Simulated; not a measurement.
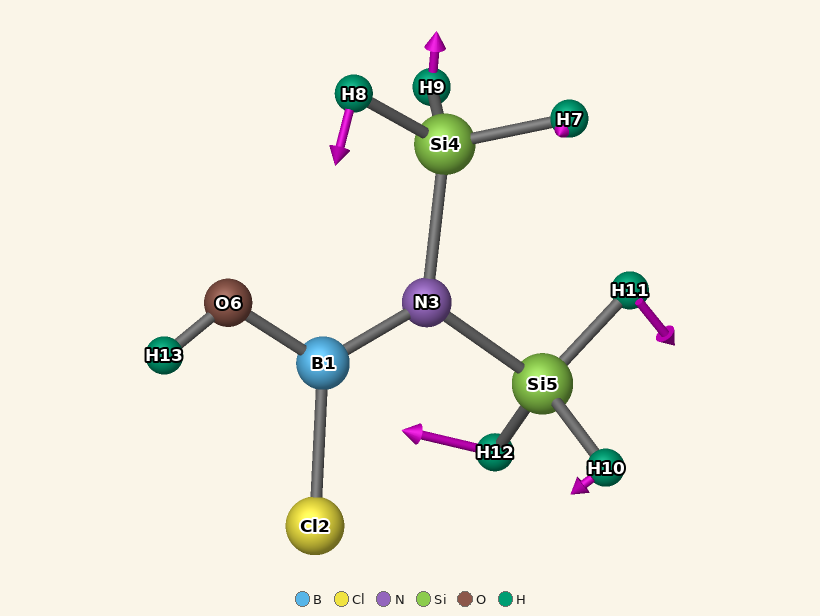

The arrows show one normal mode. Harmonic vibrations computed with RKS PBE0-D4/def2-TZVP at a stationary point of the same level. It is a saddle point of order 1.

Describe the motion.

Answer. Mostly H–Si–N bending.

Estimate its harmonic wavenumber.

Answer. 679 cm⁻¹; it is mode 13 of 33 counted from the lowest.

Run time: the PBE0-D4/def2-TZVP vibrational analysis behind this (13 atoms in its input) took 55 s (wall time) on one NVIDIA H100 GPU, with 4 threads of AMD EPYC 7R13. The host and GPU were shared, and the program was a development build.
